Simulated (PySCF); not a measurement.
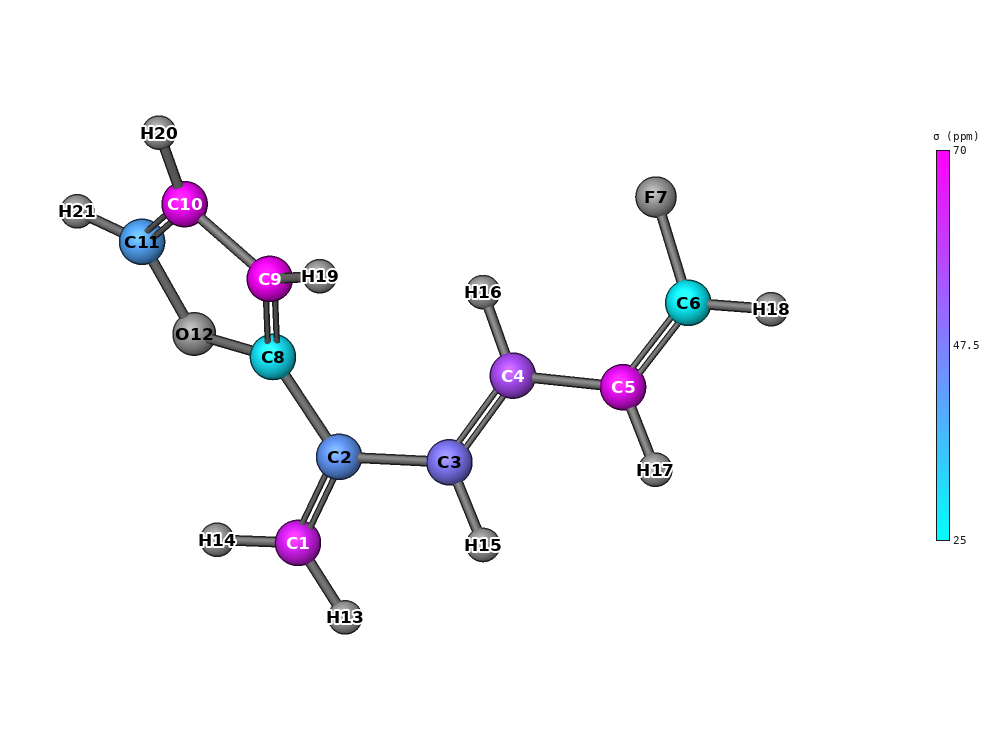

Atoms are coloured by their isotropic NMR shieldings (C only, the others grey). The geometry was computed by an optimisation with GFN2-xTB. No frequency run is at hand to confirm it as a minimum. Level of theory: GIAO PBE0/pcSseg-1 NMR shielding, non-relativistic, gas phase (PySCF 2.14.0).

List the isotropic NMR shieldings of the C atoms.

| atom | σ (ppm) |
| --- | --- |
| C1 | 64.4 |
| C2 | 42.7 |
| C3 | 48.4 |
| C4 | 56.2 |
| C5 | 67.4 |
| C6 | 27.0 |
| C8 | 28.8 |
| C9 | 69.6 |
| C10 | 68.6 |
| C11 | 40.0 |

Cost: the PBE0/pcSseg-1 NMR shielding run behind this (21 atoms in its input) took 72 s of wall time on one thread of Arm Neoverse V2, with a peak memory of 1.1 GiB. The host was shared with other jobs, which can slow a run.
